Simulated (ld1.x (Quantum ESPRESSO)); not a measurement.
# Pseudopotential generation for Lu: PAW, PBE, part 2 of 2

Do these settings give a usable potential? It is generated, then checked for transferability, scattering, ghosts and hardness.

ld1.x (Quantum ESPRESSO) 7.5; PBE, scalar-relativistic. The steps go on from the part before.

## 3. Testing the new file in other configurations

The input, Lu.test.in:

```
 &input
   title='Lu', zed=71., rel=1, dft='PBE', iswitch=2,
   config='[Xe] 4f14 5d1 6s2 6p0'
 /
 &test
   file_pseudo='Lu.UPF', nconf=8,
   configts(1)='4d10 4f14 5s2 5p6 5d1 6s2 6p0',
   configts(2)='4d10 4f14 5s2 5p6 5d1 6s1 6p0',
   configts(3)='4d10 4f14 5s2 5p6 5d1 6s0 6p0',
   configts(4)='4d10 4f14 5s2 5p6 5d0 6s0 6p0',
   configts(5)='4d10 4f14 5s2 5p6 5d0 6s2 6p0',
   configts(6)='4d10 4f14 5s2 5p6 5d1.5 6s1.5 6p0',
   configts(7)='4d10 4f13 5s2 5p6 5d2 6s1 6p0',
   configts(8)='4d10 4f14 5s2 5p6 5d1 6s1.5 6p0'
 /
```

Command:

```
ld1.x < Lu.test.in > Lu.test.out
```

Lu.test.out, the pseudopotential blocks, each with the warnings that came before it:

```text
     ---------------------- Testing the pseudopotential ----------------------

     Lu
     scalar relativistic calculation

     atomic number is 71.00   valence charge is 35.00
     dft =SLA  PW   PBX  PBC   lsd =0 sic =0 latt =0  beta=0.20 tr2=1.0E-14
     mesh =1271 r(mesh) = 100.71756 xmin = -7.00 dx = 0.01250

     n l     nl             e AE (Ry)        e PS (Ry)    De AE-PS (Ry)
     3 2     4D   1(10.00)      -14.10547      -14.10533       -0.00014
     4 3     4F   1(14.00)       -0.70733       -0.70722       -0.00012
     1 0     5S   1( 2.00)       -4.48772       -4.48765       -0.00007
     2 1     5P   1( 6.00)       -2.32704       -2.32700       -0.00005
     4 2     5D   1( 1.00)       -0.12857       -0.12855       -0.00002
     2 0     6S   1( 2.00)       -0.34244       -0.34243       -0.00001
     3 1     6P   1( 0.00)       -0.09884       -0.09884       -0.00000

     eps = 1.1E-15  iter =  8

     Etot =  -29126.697660 Ry,  -14563.348830 Ha, -396288.910042 eV
     Etotps = -1889.146183 Ry,    -944.573092 Ha,  -25703.143237 eV

     Ekin =    1921.216933 Ry,     960.608467 Ha,   26139.488018 eV
     Encl =   -4466.676443 Ry,   -2233.338222 Ha,  -60772.228965 eV
     Ehrt =    1256.603109 Ry,     628.301555 Ha,   17096.956285 eV
     Ecxc =    -600.289783 Ry,    -300.144892 Ha,   -8167.358575 eV
     (Ecc =    -211.817934 Ry,    -105.908967 Ha,   -2881.929811 eV)

     ---------------------- End of pseudopotential test ----------------------

     Warning: n=3, l=2 expected 0 nodes, found 1
     ---------------------- Testing the pseudopotential ----------------------

     Lu
     [...]
     n l     nl             e AE (Ry)        e PS (Ry)    De AE-PS (Ry)
     3 2     4D   1(10.00)      -14.59850      -14.59884        0.00034
     4 3     4F   1(14.00)       -1.20018       -1.20044        0.00027
     1 0     5S   1( 2.00)       -4.98116       -4.98129        0.00013
     2 1     5P   1( 6.00)       -2.82057       -2.82065        0.00008
     4 2     5D   1( 1.00)       -0.57837       -0.57839        0.00002
     2 0     6S   1( 1.00)       -0.75043       -0.75044        0.00002
     3 1     6P   1( 0.00)       -0.44222       -0.44223        0.00002

     eps = 4.5E-15  iter = 15

     Etot =  -29126.156336 Ry,  -14563.078168 Ha, -396281.544964 eV
     Etotps = -1888.604665 Ry,    -944.302333 Ha,  -25695.775503 eV
     dEtot_ae =       0.541323 Ry
     dEtot_ps =       0.541518 Ry,   Delta E=      -0.000195 Ry

     [...]
     ---------------------- End of pseudopotential test ----------------------

     ---------------------- Testing the pseudopotential ----------------------

     Lu
     [...]
     n l     nl             e AE (Ry)        e PS (Ry)    De AE-PS (Ry)
     3 2     4D   1(10.00)      -15.18549      -15.18562        0.00013
     4 3     4F   1(14.00)       -1.78679       -1.78692        0.00013
     1 0     5S   1( 2.00)       -5.56918       -5.56936        0.00018
     2 1     5P   1( 6.00)       -3.40536       -3.40549        0.00013
     4 2     5D   1( 1.00)       -1.10711       -1.10714        0.00002
     2 0     6S   1( 0.00)       -1.21097       -1.21093       -0.00004
     3 1     6P   1( 0.00)       -0.83773       -0.83776        0.00003

     eps = 1.5E-15  iter = 11

     Etot =  -29125.180370 Ry,  -14562.590185 Ha, -396268.266270 eV
     Etotps = -1887.628355 Ry,    -943.814178 Ha,  -25682.492130 eV
     dEtot_ae =       1.517289 Ry
     dEtot_ps =       1.517828 Ry,   Delta E=      -0.000539 Ry

     [...]
     ---------------------- End of pseudopotential test ----------------------

     ---------------------- Testing the pseudopotential ----------------------

     Lu
     [...]
     n l     nl             e AE (Ry)        e PS (Ry)    De AE-PS (Ry)
     3 2     4D   1(10.00)      -16.06055      -16.05756       -0.00298
     4 3     4F   1(14.00)       -2.66105       -2.65889       -0.00215
     1 0     5S   1( 2.00)       -6.44622       -6.44615       -0.00006
     2 1     5P   1( 6.00)       -4.26010       -4.26020        0.00010
     4 2     5D   1( 0.00)       -1.84397       -1.84402        0.00005
     2 0     6S   1( 0.00)       -1.80314       -1.80277       -0.00037
     3 1     6P   1( 0.00)       -1.33444       -1.33469        0.00025

     eps = 3.7E-15  iter = 10

     Etot =  -29123.713530 Ry,  -14561.856765 Ha, -396248.308892 eV
     Etotps = -1886.161158 Ry,    -943.080579 Ha,  -25662.529892 eV
     dEtot_ae =       2.984130 Ry
     dEtot_ps =       2.985026 Ry,   Delta E=      -0.000896 Ry

     [...]
     ---------------------- End of pseudopotential test ----------------------

     ---------------------- Testing the pseudopotential ----------------------

     Lu
     [...]
     n l     nl             e AE (Ry)        e PS (Ry)    De AE-PS (Ry)
     3 2     4D   1(10.00)      -14.75534      -14.75445       -0.00090
     4 3     4F   1(14.00)       -1.35774       -1.35719       -0.00056
     1 0     5S   1( 2.00)       -5.14269       -5.14300        0.00030
     2 1     5P   1( 6.00)       -2.97040       -2.97072        0.00033
     4 2     5D   1( 0.00)       -0.67506       -0.67524        0.00019
     2 0     6S   1( 2.00)       -0.81217       -0.81224        0.00007
     3 1     6P   1( 0.00)       -0.48209       -0.48215        0.00006

     eps = 8.9E-15  iter = 13

     Etot =  -29126.311403 Ry,  -14563.155701 Ha, -396283.654753 eV
     Etotps = -1888.759918 Ry,    -944.379959 Ha,  -25697.887833 eV
     dEtot_ae =       0.386257 Ry
     dEtot_ps =       0.386265 Ry,   Delta E=      -0.000008 Ry

     [...]
     ---------------------- End of pseudopotential test ----------------------

     ---------------------- Testing the pseudopotential ----------------------

     Lu
     [...]
     n l     nl             e AE (Ry)        e PS (Ry)    De AE-PS (Ry)
     3 2     4D   1(10.00)      -14.06664      -14.06701        0.00037
     4 3     4F   1(14.00)       -0.66805       -0.66829        0.00024
     1 0     5S   1( 2.00)       -4.44652       -4.44645       -0.00007
     2 1     5P   1( 6.00)       -2.28935       -2.28928       -0.00007
     4 2     5D   1( 1.50)       -0.11073       -0.11070       -0.00003
     2 0     6S   1( 1.50)       -0.33227       -0.33227        0.00000
     3 1     6P   1( 0.00)       -0.09651       -0.09652        0.00001

     eps = 1.6E-15  iter = 13

     Etot =  -29126.588831 Ry,  -14563.294415 Ha, -396287.429349 eV
     Etotps = -1889.037225 Ry,    -944.518613 Ha,  -25701.660787 eV
     dEtot_ae =       0.108829 Ry
     dEtot_ps =       0.108958 Ry,   Delta E=      -0.000129 Ry

     [...]
     ---------------------- End of pseudopotential test ----------------------

     Warning: n=4, l=3 expected 0 nodes, found 1
     ---------------------- Testing the pseudopotential ----------------------

     Lu
     [...]
     n l     nl             e AE (Ry)        e PS (Ry)    De AE-PS (Ry)
     3 2     4D   1(10.00)      -15.20836      -15.21513        0.00677  !
     4 3     4F   1(13.00)       -1.73923       -1.74344        0.00420
     1 0     5S   1( 2.00)       -5.29588       -5.29126       -0.00462
     2 1     5P   1( 6.00)       -3.06897       -3.06738       -0.00159
     4 2     5D   1( 2.00)       -0.68225       -0.68185       -0.00040
     2 0     6S   1( 1.00)       -0.79500       -0.79473       -0.00027
     3 1     6P   1( 0.00)       -0.46395       -0.46440        0.00046

     eps = 4.7E-17  iter = 20

     Etot =  -29125.317837 Ry,  -14562.658919 Ha, -396270.136606 eV
     Etotps = -1887.767863 Ry,    -943.883931 Ha,  -25684.390226 eV
     dEtot_ae =       1.379822 Ry
     dEtot_ps =       1.378321 Ry,   Delta E=       0.001501 Ry

     [...]
     ---------------------- End of pseudopotential test ----------------------

     ---------------------- Testing the pseudopotential ----------------------

     Lu
     [...]
     n l     nl             e AE (Ry)        e PS (Ry)    De AE-PS (Ry)
     3 2     4D   1(10.00)      -14.33834      -14.33847        0.00013
     4 3     4F   1(14.00)       -0.94012       -0.94022        0.00010
     1 0     5S   1( 2.00)       -4.72067       -4.72070        0.00002
     2 1     5P   1( 6.00)       -2.56037       -2.56038        0.00001
     4 2     5D   1( 1.00)       -0.34207       -0.34206       -0.00001
     2 0     6S   1( 1.50)       -0.53911       -0.53911        0.00000
     3 1     6P   1( 0.00)       -0.26269       -0.26269        0.00000

     eps = 2.6E-16  iter = 13

     Etot =  -29126.478068 Ry,  -14563.239034 Ha, -396285.922346 eV
     Etotps = -1888.926517 Ry,    -944.463259 Ha,  -25700.154527 eV
     dEtot_ae =       0.219592 Ry
     dEtot_ps =       0.219666 Ry,   Delta E=      -0.000074 Ry

     [...]
     ---------------------- End of pseudopotential test ----------------------
```

The tests as a table, with energies relative to 4d10 4f14 5s2 5p6 5d1 6s2 6p0. A star marks tests that logged a warning.

```csv
valence configuration,charge,ΔE all-electron (eV),error AE − PS (meV)
4d10 4f14 5s2 5p6 5d1 6s1 6p0 *,+1,7.365,-2.7
4d10 4f14 5s2 5p6 5d1 6s0 6p0,+2,20.644,-7.3
4d10 4f14 5s2 5p6 5d0 6s0 6p0,+3,40.601,-12
4d10 4f14 5s2 5p6 5d0 6s2 6p0,+1,5.255,-0.1
4d10 4f14 5s2 5p6 5d1.5 6s1.5 6p0,0,1.481,-1.8
4d10 4f13 5s2 5p6 5d2 6s1 6p0 *,+1,18.773,+20
4d10 4f14 5s2 5p6 5d1 6s1.5 6p0,+0.5,2.988,-1.0
```

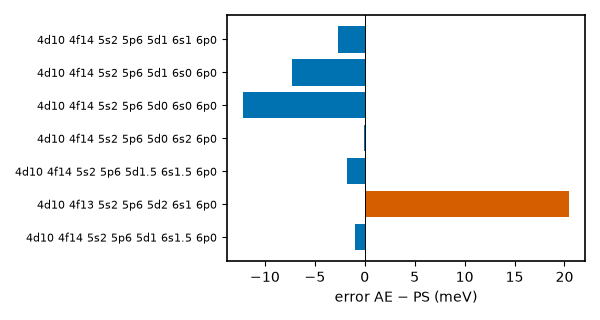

Error of the potential in each test configuration.

## 4. Scattering by logarithmic derivatives

Taken from the files of the generation run. The phase is arctan(r·u′/u) with u = r·R, unwrapped, with energies in Ry. A pole is an energy at which the radial function vanishes at the test radius. The pseudo phase is shifted by a multiple of π to meet the all-electron one at the reference energy. Levels narrower than the energy grid can be missing from the poles. Left out: s, p, where the overlap operator is not positive , so their phases aren't trusted. The last column is the largest difference on the grid between −1 and +1 Ry.

```tsv
channel	radius (bohr)	reference (Ry)	poles AE	poles PS	window around the reference with phases within 0.05 rad (Ry)	largest difference near zero (rad)
d	2.35	-0.13	-14.10, 1.37	-14.10, 1.38	below 4.1	0.001
f	2.35	-0.71	-0.66	-0.66	the whole range	0.000
```

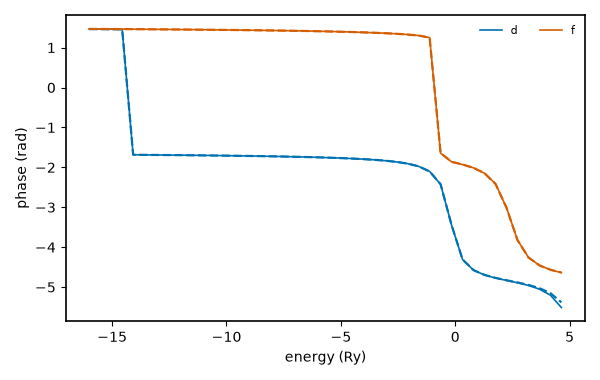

Phases by channel: all-electron solid, pseudo dashed.

## 5. Cutoff and ghost test in a Bessel basis

A separate test, outside the generator: the pseudo-atom's Hamiltonian at the reference potential is diagonalised in spherical Bessel functions j_l(qr) that vanish at 20 bohr, with q² up to the cutoff.

No cutoffs are read. The overlap operator is not positive in s, p (lowest eigenvalue -3416.921), so the test is not defined there. The ghost test is not conclusive.

## 6. Results

What follows sums up all 2 parts.

| quantity | value |
| --- | --- |
| cutoffs | not determined |
| bound ghosts | not determined |
| largest test error (AE − PS) | +20 meV, for 4d10 4f13 5s2 5p6 5d2 6s1 6p0 (one of 2 tests with a warning) |
| largest phase difference near zero energy, channels read | 0.001 rad |
| lowest eigenvalue of the overlap (Bessel basis) | -3416.921 (s) |
| density cutoff estimated by the generator | 1048 Ry |

What this shows: The overlap operator is not positive definite in s, p, so a plane-wave run would break down once the basis is large enough. By total energies transferability is good: the largest error is 20 meV on 18.8 eV, for 4d10 4f13 5s2 5p6 5d2 6s1 6p0. No cutoffs are read. Ghosts could not be judged. Near zero energy the phases of the channels with partial waves that could be evaluated agree within 0.001 rad.

Timing: the calculation behind this took 2.6 s on one thread of Arm Neoverse V2. The machine was shared with other jobs, which can slow a run.
